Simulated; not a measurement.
# The network of 43SiO₂–34BaO–23Al₂O₃ (mol %) glass

A 43SiO₂–34BaO–23Al₂O₃ (mol %) glass at 3.63 g/cm³. 109 atoms were melted at 4000 K with the pair potential of Pedone and co-workers (2006) and cooled to 300 K at 50 K/ps. After that cell and atoms were relaxed with PBE, which took the density from 3.76 to 3.63 g/cm³.

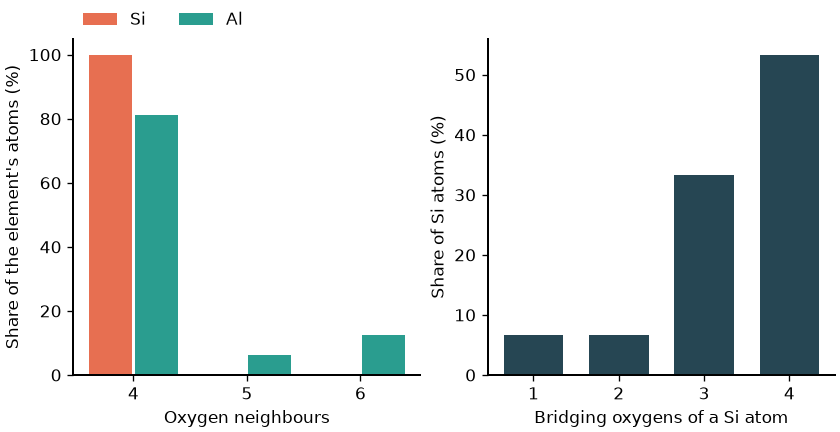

All 15 Si atoms have four oxygen neighbours. Of the 16 Al atoms 13 have four oxygen neighbours, 2 have six and 1 has five. Bonds to Ba aren't counted here. An oxygen bridges where it is bound to two or more Si or Al atoms: 55 of the 66 oxygens do, 11 hang on one such atom. On average a Si atom has 3.33 bridging oxygens. Of the 67 pairs of neighbouring units (each a Si or Al atom with its oxygens), 64 share a corner, 2 an edge and 1 a face. Real glass of this kind has fewer aluminium atoms without exactly four oxygens; some of these come from the fast quench.

Unless a measurement is named, the values are calculated.

Run time: 3.7 min on 4 threads of Intel Xeon 6975P-C (Granite Rapids), shared host (cell relaxation, PBE, Ba12Al16Si15O66, 109 atoms, k-mesh 1×1×1, cutoff 420 eV).
